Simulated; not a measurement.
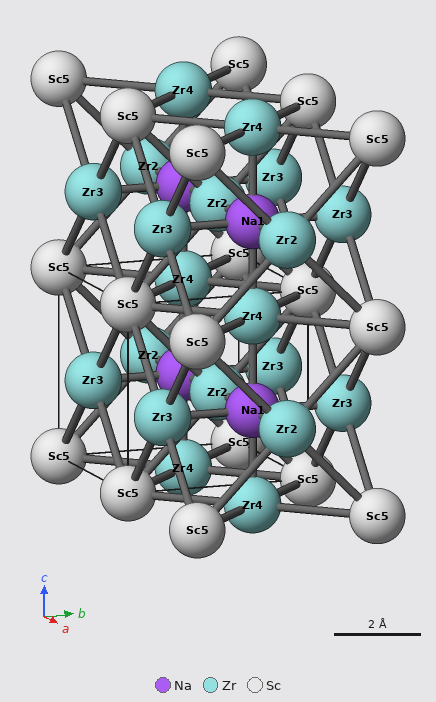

The structure (ball-and-stick view of the cell of the calculation, repeated 2 × 1 × 2, seen slightly off an axis; atoms are numbered from 1 in the order of the input).

# NaZr3Sc: a changed input and its effect

System: NaZr3Sc (Pm-3m, 5 atoms in the cell).
Method of run 1: DFT PBE, scalar-relativistic, plane waves, PAW, no spin polarisation.

The structure was made by a generator, so it may or may not be a known phase. Text and figures count atoms from 1; the logs count them from 0 in places.

## Input, run 1
```yaml
crystal:
  lattice:
    - [4.52411569, 0.0, 0.0]
    - [0.0, 4.52411569, 0.0]
    - [0.0, 0.0, 4.52411569]
  atoms:
    - { symbol: Na, position: [0.5, 0.5, 0.5] }
    - { symbol: Zr, position: [0.0, 0.5, 0.5] }
    - { symbol: Zr, position: [0.5, 0.0, 0.5] }
    - { symbol: Zr, position: [0.5, 0.5, 0.0] }
    - { symbol: Sc, position: [0.0, 0.0, 0.0] }
basis:
  ecutwfc: 420
kpoints:
  mp_grid: { grid: [4, 4, 4] }
hamiltonian:
  xc: pbe
scf:
  occupations: { method: gaussian, width: 0.1 }
  lower_state_search: "off"
output:
  forces: true
  stress: true
  eigenvalues: true
```

Command:
```bash
dft run input.yaml --threads 1 --pin off --max-ram 2560MiB --backend cpu --events-out ev --progress --plain --runs-dir out
```

Hardware: 1 thread of Intel Xeon (Granite Rapids), 12 GiB of memory available, shared host.

## Output, shortened to warnings, some set-up lines, iterations and results (run 1)
```
Basis set: ecut = 420 eV, 1839 PW (Γ), exchange–correlation on 64×64×64 points (8 copies of the dense FFT grid, shifted against one another)
Symmetry: 48 space group operations
k-points: 10 of 64
Initial density: superposition of atomic densities (neutral atoms: chi_scale 0, normalization atom), corrected by the library's trained network
[...]
SCF iter   1: F=—  HF=-16164.512383 eV  |F-HF|=—  |Δ(HF+E_count)|=         —  Δρ=1.14e-2  dr2=2.27e-1  ethr=1.77e-3  ⟨swp⟩=4.0  Hψ=1261  notcnv=0
SCF iter   2: F=—  HF=-16164.472582 eV  |F-HF|=—  |Δ(HF+E_count)|=   3.98e-2  Δρ=5.20e-3  dr2=2.71e-2  ethr=4.06e-4  ⟨swp⟩=2.4  Hψ=577  notcnv=0  defer=7
SCF iter   3: F=—  HF=-16164.467994 eV  |F-HF|=—  |Δ(HF+E_count)|=   4.59e-3  Δρ=2.97e-3  dr2=9.32e-3  ethr=4.83e-5  ⟨swp⟩=1.0  Hψ=333  notcnv=0  defer=7
SCF iter   4: F=—  HF=-16164.465379 eV  |F-HF|=—  |Δ(HF+E_count)|=   2.61e-3  Δρ=4.88e-4  dr2=2.71e-4  ethr=1.66e-5  ⟨swp⟩=2.0  Hψ=415  notcnv=0  defer=7
SCF iter   5: F=—  HF=-16164.465298 eV  |F-HF|=—  |Δ(HF+E_count)|=   8.18e-5  Δρ=1.61e-4  dr2=1.06e-5  ethr=4.85e-7  ⟨swp⟩=2.0  Hψ=609  notcnv=0  defer=7
SCF iter   6: F=—  HF=-16164.465069 eV  |F-HF|=—  |Δ(HF+E_count)|=   2.28e-4  Δρ=3.52e-5  dr2=7.59e-7  ethr=1.89e-8  ⟨swp⟩=2.0  Hψ=612  notcnv=0  defer=7
SCF iter   7: F=-16164.465069 eV  HF=-16164.465069 eV  |F-HF|=1.97e-8  |Δ(HF+E_count)|=   1.42e-7  Δρ=6.06e-6  dr2=4.64e-8  ethr=1.79e-10  ⟨swp⟩=7.3  Hψ=1399  notcnv=0
SCF 1 converged in 7 iterations: F = -16164.465069 eV  dr2 = 4.64e-8
SCF converged after 7 iterations
Free energy (F): -16164.465069 eV
Harris-Foulkes:  -16164.465069 eV  (|F-HF|=1.97e-8)
Internal energy: -16164.442124 eV  (E = F + TS)
E sigma→0 (E₀):  -16164.453597 eV
Entropy (-TS):   -0.022946 eV (-4.589 meV/atom)
Fermi energy:    14.431233 eV
--- Per-component energies (eV) ---
  E_band       = -520.709489
  E_kinetic    = 1405.164022
  E_local      = -3886.568649  (includes V_loc(G=0)·N_el)
  E_nonlocal   = 448.607449
  E_hartree    = 1336.361988
  E_xc         = -635.434073
  E_vxc        = -761.957466  (∫ρ·V_xc dr)
  E_paw        = -10083.023982  (= ΣΔE_a)
  E_vpaw       = -398.676793  (= ΣTr[D̂ρ^β])
  E_aug_tail   = 0.000067  (compensation charges beyond the density's cutoff)
  E_ewald      = -4749.548948
  E_smearing   = -0.022946  (= −TS)
  E_closure    = 0.000000  (closes the sum)
  Σ components = -16164.465069   (vs F -16164.465069, Δ=0.00e0)
--- Forces (eV/Å), atoms counted from 1 ---
  atom   1  Na     0.00000000    -0.00000000     0.00000000
  atom   2  Zr     0.00000000    -0.00000000    -0.00000000
  atom   3  Zr    -0.00000000    -0.00000000    -0.00000000
  atom   4  Zr     0.00000000    -0.00000000     0.00000000
  atom   5  Sc     0.00000000    -0.00000000     0.00000000
  max |Σ_I F_I| component: 7.31e-29 eV/Å
--- Stress (GPa, compression-positive) ---
       33.187150       0.000000       0.000000
       -0.000000      33.187150       0.000000
        0.000000       0.000000      33.187150
  P = ⅓ Tr σ = 33.1872 GPa (331.872 kbar)
```

For run 2 the input was changed thus:
```diff
-    - [4.52411569, 0.0, 0.0]
-    - [0.0, 4.52411569, 0.0]
-    - [0.0, 0.0, 4.52411569]
+    - [5.0471845165, 0.0, 0.0]
+    - [0.0, 5.0471845165, 0.0]
+    - [0.0, 0.0, 5.0471845165]
-    - { symbol: Zr, position: [0.0, 0.5, 0.5] }
-    - { symbol: Zr, position: [0.5, 0.0, 0.5] }
-    - { symbol: Zr, position: [0.5, 0.5, 0.0] }
-    - { symbol: Sc, position: [0.0, 0.0, 0.0] }
+    - { symbol: Zr, position: [0.0, 0.5, 0.5], spin: 1.0 }
+    - { symbol: Zr, position: [0.5, 0.0, 0.5], spin: 1.0 }
+    - { symbol: Zr, position: [0.5, 0.5, 0.0], spin: 1.0 }
+    - { symbol: Sc, position: [0.0, 0.0, 0.0], spin: 1.0 }
+  populations: true
+magnetization:
+  spin_polarized: true
```

Predict how the results change.

With the same functional and potentials, run 2 lies 581.5 meV per atom lower. The pressure goes from 33.19 to 0.17 GPa. The volume per atom goes from 18.52 to 25.71 Å³. With spin allowed, the absolute moment of the cell comes to 0.00 μB. The SCF takes 20 iterations against 7. The plane waves at Γ go from 1839 to 2517. The two runs start from different initial densities, which also moves the count.

## Output, shortened to warnings, some set-up lines, iterations and results (run 2)
```
WARN: the starting moments were not kept: the SCF closed with an absolute magnetisation of 1.5e-5 μB, where they sum to 4 μB in size (4 sites). That is at most 0.1 of that sum. Measured as dr2_m measures the in/out step, that magnetisation stands 7.4e-12 eV from none, at or under the dr2_threshold of 1.0e-7 eV: it is no larger than a step whose dr2_m would equal this threshold. The system may …
Basis set: ecut = 420 eV, 2517 PW (Γ), exchange–correlation on 72×72×72 points (8 copies of the dense FFT grid, shifted against one another)
Symmetry: 48 space group operations
k-points: 10 of 64
Initial density: superposition of atomic densities (chi_scale 0.1, normalization cell)
[...]
SCF iter   1: F=—  HF=-16167.793744 eV  |F-HF|=—  |Δ(HF+E_count)|=         —  Δρ=4.36e-2 (↑4.36e-2 ↓2.51e-2)  dr2=4.41e0  dr2_m=1.06e0  M=1.842 μB ∫|m|=1.842 μB  β_m=0.30  …
SCF iter   2: F=—  HF=-16167.470157 eV  |F-HF|=—  |Δ(HF+E_count)|=   3.24e-1  Δρ=3.05e-2 (↑3.05e-2 ↓1.91e-2)  dr2=1.95e0  dr2_m=5.64e-1  M=1.598 μB ∫|m|=1.598 μB  β_m=0.30  …
SCF iter   3: F=—  HF=-16167.285072 eV  |F-HF|=—  |Δ(HF+E_count)|=   1.85e-1  Δρ=1.95e-2 (↑1.71e-2 ↓1.95e-2)  dr2=7.26e-1  dr2_m=2.93e-1  M=1.319 μB ∫|m|=1.319 μB  β_m=0.30  …
SCF iter   4: F=—  HF=-16167.558526 eV  |F-HF|=—  |Δ(HF+E_count)|=   2.73e-1  Δρ=2.09e-2 (↑2.09e-2 ↓1.19e-2)  dr2=1.80e0  dr2_m=1.80e-1  M=1.222 μB ∫|m|=1.222 μB  β_m=0.30  …
SCF iter   5: F=—  HF=-16167.312282 eV  |F-HF|=—  |Δ(HF+E_count)|=   2.46e-1  Δρ=9.90e-3 (↑9.90e-3 ↓8.82e-3)  dr2=8.80e-2  dr2_m=9.46e-2  M=1.081 μB ∫|m|=1.081 μB  β_m=0.30  …
[... 11 lines ...]
SCF iter  17: F=—  HF=-16167.372789 eV  |F-HF|=—  |Δ(HF+E_count)|=   8.55e-6  Δρ=1.25e-5 (↑9.54e-6 ↓1.25e-5)  dr2=1.44e-7  dr2_m=8.05e-8  M=0.001 μB ∫|m|=0.003 μB  β_m=0.85  …
SCF iter  18: F=-16167.372789 eV  HF=-16167.372789 eV  |F-HF|=3.72e-9  |Δ(HF+E_count)|=   2.54e-7  Δρ=3.56e-6 (↑2.10e-6 ↓3.56e-6)  dr2=2.48e-8  dr2_m=7.88e-9  M=-0.000 μB …
SCF iter  19: F=-16167.372789 eV  HF=-16167.372789 eV  |F-HF|=8.15e-10  |Δ(HF+E_count)|=   4.35e-8  Δρ=5.76e-7 (↑5.16e-7 ↓5.76e-7)  dr2=2.80e-10  dr2_m=3.02e-10  M=0.000 μB …
SCF iter  20: F=-16167.372789 eV  HF=-16167.372789 eV  |F-HF|=2.73e-11  |Δ(HF+E_count)|=   1.90e-9  Δρ=1.11e-7 (↑1.11e-7 ↓1.00e-7)  dr2=1.91e-11  dr2_m=8.43e-12  M=-0.000 μB …
SCF 1 converged in 20 iterations: F = -16167.372789 eV  dr2 = 1.91e-11
SCF converged after 20 iterations
Magnetization: -0.0000 μB (28.0000 up, 28.0000 down)
Absolute magnetization: 0.0000 μB (∫|ρ↑−ρ↓|, with the PAW one-centre terms)
Spin contamination: 0.0000 ħ² per cell (⟨S²⟩ above its minimum at these occupations)
Per-site moments (μB) at R_I (Å): [(-1.1136358299157685e-6, 1.0409818065281249), (-1.0819248380641444e-6, 1.0409818065281249), (-1.0819248380369396e-6, 1.0409818065281249), (-1.0819248380217282e-6, 1.0409818065281249), (-2.632410991652821e-7, 1.4721705889757197)]
Free energy (F): -16167.372789 eV
Harris-Foulkes:  -16167.372789 eV  (|F-HF|=2.73e-11)
Internal energy: -16167.333340 eV  (E = F + TS)
E sigma→0 (E₀):  -16167.353065 eV
Entropy (-TS):   -0.039449 eV (-7.890 meV/atom)
Fermi energy:    9.731241 eV
--- Per-component energies (eV) ---
  E_band       = -789.866513
  E_kinetic    = 1368.906653
  E_local      = -4575.338700  (includes V_loc(G=0)·N_el)
  E_nonlocal   = 441.650513
  E_hartree    = 1557.128542
  E_xc         = -622.329400
  E_vxc        = -744.061217  (∫ρ·V_xc dr)
  E_paw        = -10080.025187  (= ΣΔE_a)
  E_vpaw       = -395.281034  (= ΣTr[D̂ρ^β])
  E_aug_tail   = 0.000051  (compensation charges beyond the density's cutoff)
  E_ewald      = -4257.325811
  E_smearing   = -0.039449  (= −TS)
  E_closure    = -0.000000  (closes the sum)
  Σ components = -16167.372789   (vs F -16167.372789, Δ=0.00e0)
--- Forces (eV/Å), atoms counted from 1 ---
  atom   1  Na     0.00000000    -0.00000000     0.00000000
  atom   2  Zr     0.00000000     0.00000000    -0.00000000
  atom   3  Zr     0.00000000    -0.00000000     0.00000000
  atom   4  Zr     0.00000000    -0.00000000     0.00000000
  atom   5  Sc    -0.00000000    -0.00000000    -0.00000000
  max |Σ_I F_I| component: 2.03e-28 eV/Å
--- Stress (GPa, compression-positive) ---
        0.167781      -0.000000       0.000000
        0.000000       0.167781       0.000000
       -0.000000       0.000000       0.167781
  P = ⅓ Tr σ = 0.1678 GPa (1.678 kbar)
--- Löwdin populations: 5 sites ---
  site symbol       q [e]    m [muB]
     0     Na      8.6456    -0.0000
     1     Zr     12.0647    -0.0000
     2     Zr     12.0647    -0.0000
     3     Zr     12.0647    -0.0000
     4     Sc     10.5311     0.0000
  spilling = 0.011234 (of n_electrons = 56.000000)
```

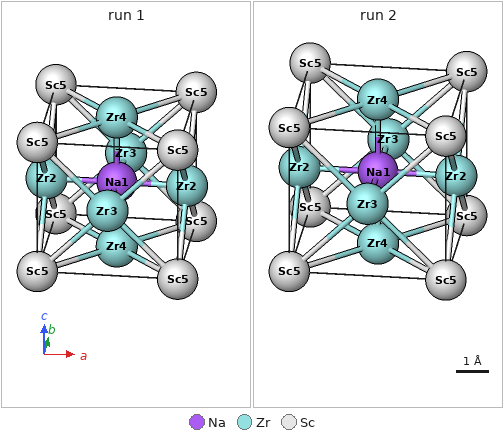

The two input geometries at one scale (ball-and-stick view of the cell of the calculation, seen at an oblique angle). No atom moves by more than 0.005 Å relative to the cell. Cell: a = b = c 4.524 → 5.047 Å (+11.6 %). Volume +38.9 %. Among the contacts that change: Zr2–Sc5 3.199 → 3.569 Å, Na1–Zr2 2.262 → 2.524 Å.

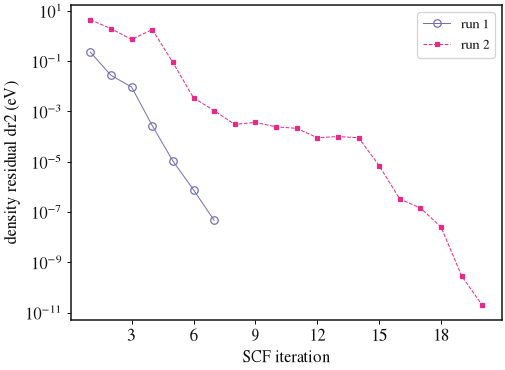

Convergence of the two runs: density residual dr2 against the SCF iteration. Run 1 takes 7 iterations in all, and run 2 takes 20.

## The two runs side by side

```csv
quantity,run 1,run 2
outcome,converged,converged
free energy per atom (eV),−3232.8930,−3233.4746
"energy per atom, smearing taken to zero (eV)",−3232.8907,−3233.4706
gap on the mesh (eV),0.00,0.00
pressure (GPa),33.19,0.17
volume per atom (Å³),18.52,25.71
largest force (eV/Å),0.000,0.000
SCF iterations,7,20
irreducible k-points,10,10
plane waves at Γ,1839,2517
net moment of the cell (μB),–,0.00
absolute moment of the cell (μB),–,0.00
wall time (shared host),1.2 s,5.6 s
```

For run 1: The cell is under a pressure of 33 GPa at this level, so it is not at its equilibrium volume. For run 2: Warnings: some starting moments were not kept.
